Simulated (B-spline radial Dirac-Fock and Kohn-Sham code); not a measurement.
The protactinium atom, O5 (5d5/2) edge at 94.0 eV. Computed with a B-spline radial code: the first Born approximation on oscillator strengths in a Dirac–Hartree–Slater potential with a Latter tail, continuum alone (no white lines or fine structure).

What should this plot look like? Energy-differential cross section of an inner-shell edge in electron energy loss, for the beam voltage and collection angle in the key.

The spectrum shows a delayed maximum about 10 eV above the edge: 1700 b/eV just above threshold, 3100 b/eV at most and 16 b/eV 300 eV higher, for 60 kV, 20 mrad. Integrated over the first 100 eV that is 113000 b. For 200 kV, 10 mrad the peak is 1500 b/eV.

The computed plot:

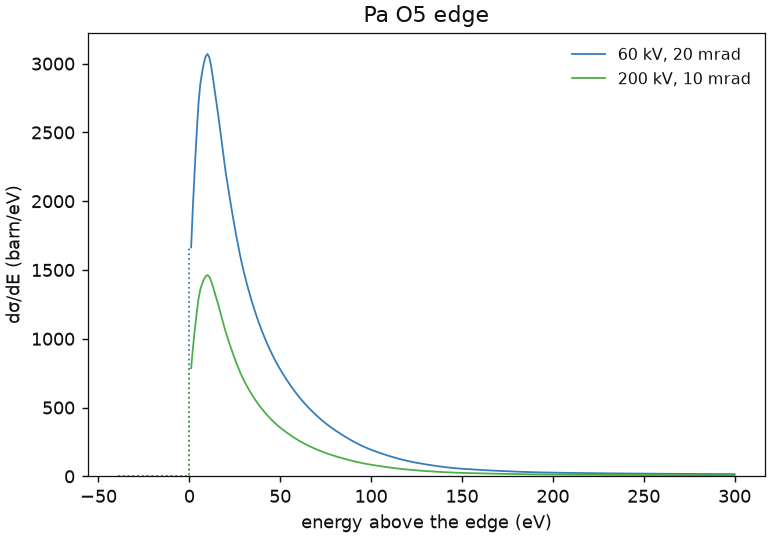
